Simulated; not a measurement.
**Single-point calculation of SiO$_{2}$**

System: SiO$_{2}$, SMILES O=[Si]=O.
Method: HF/6-31G*, RHF.

The geometry comes from this level: PBE0-D4/def2-TZVP.

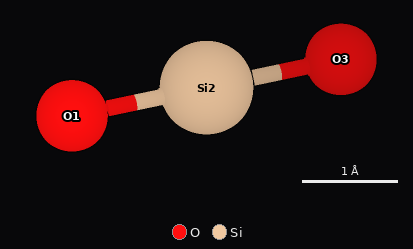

Fig. 1: The input geometry (ball-and-stick view, seen at an oblique angle; atoms are numbered from 1 in the order of the input). Bond lengths as drawn: O–Si 1.51 Å.

## Input file
```yaml
crystal:
  periodic: [false, false, false]
  atoms:
    - symbol: O
      position_ang: [0.697730, 1.229600, 0.518760]
    - symbol: Si
      position_ang: [-0.000010, 0.000000, -0.000000]
    - symbol: O
      position_ang: [-0.697730, -1.229610, -0.518760]
basis:
  gaussian: {orbitals: 6-31G_st_-spherical.json}
magnetization: {spin_polarized: false}
hamiltonian: {xc: hf}
```

Hardware: 1 thread of Arm Neoverse V1, 24 GiB of memory available, shared host.

Launched with:
```bash
dft run molecule.yaml --threads 1 --pin off --max-ram 3480MiB --events-out events.jsonl --progress --plain --runs-dir runs
```

## Output
```
Functional definition: HF
  name "HF"
  exchange = exact_x
  correlation = 0
417 factors; integrals over basis functions are off by at most 8.5e-4 eV
mean field evaluation 1: about -11930.0981 eV, gradient 5.2e1 eV
mean field evaluation 2: about -11930.1153 eV, gradient 5.2e1 eV
mean field evaluation 4: about -11935.2977 eV, gradient 1.9e0 eV
mean field evaluation 8: about -11935.3192 eV, gradient 5.2e-4 eV
mean field -11935.31916208 eV, -438.6148891564 hartree, gradient 2.5e-5 eV, S^2 0.000000; 0 other end points of the search recorded, 0 dependent functions left out
reference -11935.31916208 eV, -438.6148891564 hartree; 15, 15 occupied and 31, 31 virtual orbitals, 417 factors
Total energy: -11935.31916208 eV, -438.6148891564 hartree
```

## Results in brief

| quantity | value |
| --- | --- |
| outcome | converged |
| total energy | −438.614889 hartree |
| basis functions | 46 |
| SCF solution under orbital rotations | stable |
| peak memory | 0.082 GiB |

Time and hardware: the run behind this (3 atoms in its input) took 0.2 s of wall time on one thread of Arm Neoverse V1. The machine was shared, and the program was a development build.
